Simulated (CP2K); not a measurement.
# GFN1-xTB run of C2H2BrClS (SMILES S=CC(Cl)Br)

What is the energy difference between two shapes of C2H2BrClS at GFN1-xTB? 

Program for the calculation: CP2K 2026.2.

2 further runs of the same task are left out: 2 set aside as unsound or not needed.

### 1 The system as given

C2H2BrClS: 7 atoms, total charge 0, spin state singlet. As SMILES, `S=CC(Cl)Br`. The coordinates come from a GFN2-xTB relaxation. This is one conformer, not always the lowest.

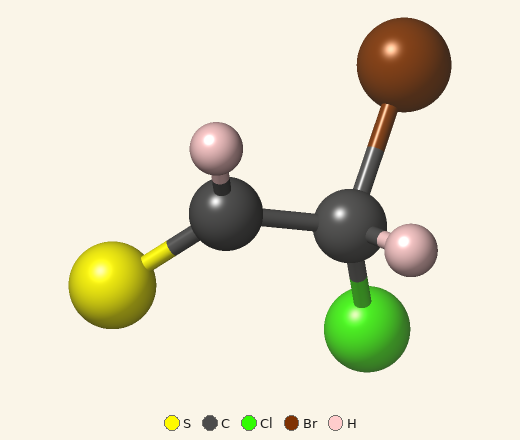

Viewed from a chosen angle; sulfur yellow, carbon dark grey, chlorine green, bromine brown, hydrogen pink.

### 2 A single-point energy at GFN1-xTB

File molecule.xyz:

```xyz
7

S     -1.353010    -0.020090     1.770740
C      0.000200    -0.048470     0.903540
C      0.077920    -0.144680    -0.574430
Cl    -1.492540    -0.222790    -1.383120
Br     1.121190     1.422870    -1.212810
H      0.972290     0.018760     1.386580
H      0.673960    -1.005590    -0.890500
```

File run.inp:

```
&GLOBAL
    PROJECT_NAME run
    RUN_TYPE ENERGY
    PRINT_LEVEL MEDIUM
&END GLOBAL

&FORCE_EVAL
    METHOD QS
    &DFT
        &QS
            METHOD XTB
            EPS_DEFAULT 1.0E-10
            &XTB
                GFN_TYPE TBLITE
                &TBLITE
                    METHOD GFN1
                &END TBLITE
                CHECK_ATOMIC_CHARGES F
            &END XTB
        &END QS
        &POISSON
            PERIODIC NONE
            POISSON_SOLVER ANALYTIC
        &END POISSON
        &SCF
            SCF_GUESS ATOMIC
            EPS_SCF 1.0E-07
            MAX_SCF 150
            ADDED_MOS 4
            &DIAGONALIZATION
                ALGORITHM STANDARD
            &END DIAGONALIZATION
            &MIXING
                METHOD DIRECT_P_MIXING
                ALPHA 0.4
            &END MIXING
            &SMEAR ON
                METHOD FERMI_DIRAC
                ELECTRONIC_TEMPERATURE [K] 300
            &END SMEAR
        &END SCF
        &PRINT
            &MOMENTS
                PERIODIC F
                REFERENCE COM
                MAX_MOMENT 1
            &END MOMENTS
            &MO ON
                ENERGIES T
                OCCUPATION_NUMBERS T
                NDIGITS 6
                &EACH
                    QS_SCF 0
                &END EACH
                ADD_LAST NUMERIC
            &END MO
            &HIRSHFELD OFF
            &END HIRSHFELD
        &END PRINT
    &END DFT
    &SUBSYS
        &CELL
            ABC 14.6 14.4 15.2
            PERIODIC NONE
        &END CELL
        &TOPOLOGY
            COORD_FILE_NAME molecule.xyz
            COORD_FILE_FORMAT XYZ
            &CENTER_COORDINATES
            &END CENTER_COORDINATES
        &END TOPOLOGY
    &END SUBSYS
&END FORCE_EVAL
```

Started as:

```
$ OMP_NUM_THREADS=1 cp2k.psmp run.inp > run.out
```

Output (excerpt; [...] marks lines left out):

```text
CP2K| version string:                                       CP2K version 2026.2
[...]
 GLOBAL| Method name                                                        CP2K
[...]
 GLOBAL| Run type                                                         ENERGY
[...]
                             - Atoms:                                          7
[...]
                             - Spherical basis functions:                     39
[...]
 Number of electrons:                                                         30
[...]
  *** SCF run converged in    14 steps ***
[...]
  Fermi energy:                                                -0.36682087777391
[...]
 TB_DIPOLE| Moment [Debye]          1.66372417      -0.67204605       0.06301168
 TB_DIPOLE| Derivative [a.u.]       0.00000000       0.00000000       0.00000000
[...]
 ENERGY| Total FORCE_EVAL ( QS ) energy [hartree]            -17.069065417922161
[...]
```

It took 0.2 s on 1 thread of Arm Neoverse V2, shared host.

### 3 The distorted shape, same level

File molecule.xyz:

```xyz
7

S     -1.324633    -0.000819     1.694203
C     -0.043290    -0.036339     0.896456
C      0.038311    -0.052991    -0.599514
Cl    -1.472232    -0.189145    -1.386544
Br     1.092359     1.423492    -1.259835
H      0.969108    -0.002532     1.414369
H      0.718459    -1.087252    -0.864012
```

File run.inp:

```
&GLOBAL
 PROJECT run
 RUN_TYPE ENERGY
 PRINT_LEVEL MEDIUM
&END GLOBAL

&FORCE_EVAL
 METHOD Quickstep
 &DFT
  CHARGE 0
  MULTIPLICITY 1
  &QS
   METHOD XTB
   EPS_DEFAULT 1.0E-10
   &XTB
    GFN_TYPE TBLITE
    &TBLITE
     METHOD GFN1
    &END TBLITE
    CHECK_ATOMIC_CHARGES F
   &END XTB
  &END QS
  &POISSON
   PERIODIC NONE
   POISSON_SOLVER ANALYTIC
  &END POISSON
  &SCF
   SCF_GUESS ATOMIC
   EPS_SCF 1.0E-07
   MAX_SCF 150
   ADDED_MOS 4
   &DIAGONALIZATION
    ALGORITHM STANDARD
   &END DIAGONALIZATION
   &MIXING
    METHOD DIRECT_P_MIXING
    ALPHA 0.4
   &END MIXING
   &SMEAR ON
    METHOD FERMI_DIRAC
    ELECTRONIC_TEMPERATURE [K] 300
   &END SMEAR
  &END SCF
  &PRINT
   &MOMENTS
    PERIODIC F
    REFERENCE COM
    MAX_MOMENT 1
   &END MOMENTS
   &MO ON
    ENERGIES T
    OCCUPATION_NUMBERS T
    NDIGITS 6
    &EACH
     QS_SCF 0
    &END EACH
    ADD_LAST NUMERIC
   &END MO
   &HIRSHFELD OFF
   &END HIRSHFELD
  &END PRINT
 &END DFT
 &SUBSYS
  &CELL
   ABC [angstrom] 14.6 14.5 15.1
   PERIODIC NONE
  &END CELL
  &TOPOLOGY
   COORD_FILE_NAME molecule.xyz
   COORD_FILE_FORMAT XYZ
   &CENTER_COORDINATES
   &END CENTER_COORDINATES
  &END TOPOLOGY
 &END SUBSYS
&END FORCE_EVAL
```

Started as:

```
$ OMP_NUM_THREADS=1 cp2k.psmp -i run.inp -o run.out
```

Output (excerpt; [...] marks lines left out):

```text
CP2K| version string:                                       CP2K version 2026.2
[...]
 GLOBAL| Method name                                                        CP2K
[...]
 GLOBAL| Run type                                                         ENERGY
[...]
                             - Atoms:                                          7
[...]
                             - Spherical basis functions:                     39
[...]
 Number of electrons:                                                         30
[...]
  *** SCF run converged in    14 steps ***
[...]
  Fermi energy:                                                -0.35131166006790
[...]
 TB_DIPOLE| Moment [Debye]          1.42732590      -0.57499553       0.13098081
 TB_DIPOLE| Derivative [a.u.]       0.00000000       0.00000000       0.00000000
[...]
 ENERGY| Total FORCE_EVAL ( QS ) energy [hartree]            -17.042867291840917
[...]
```

Wall time 0.2 s (1 thread of Arm Neoverse V2, shared host).

### 4 What came out

At GFN1-xTB:

```
                                                  quantity         value
                                 first shape: total energy  -17.06907 Eh
    first shape: dipole moment (from atomic charges alone)        1.80 D
                                  first shape: HOMO energy     -11.05 eV
                                  first shape: LUMO energy      -9.09 eV
                                first shape: HOMO–LUMO gap       1.96 eV
                             distorted shape: total energy  -17.04287 Eh
distorted shape: dipole moment (from atomic charges alone)        1.54 D
                              distorted shape: HOMO energy     -11.00 eV
                              distorted shape: LUMO energy      -8.66 eV
                            distorted shape: HOMO–LUMO gap       2.33 eV
                    energy change with the atoms displaced      0.713 eV
```

What this shows: With the atoms displaced the energy rises by 0.71 eV (68.8 kJ/mol). The first shape isn't relaxed at this level, so the change isn't measured from a minimum. The dipole (first shape) comes from point charges on the atoms alone, without atomic dipoles, so it is partial. The dipole (distorted shape) comes from point charges on the atoms alone, without atomic dipoles, so it is partial.
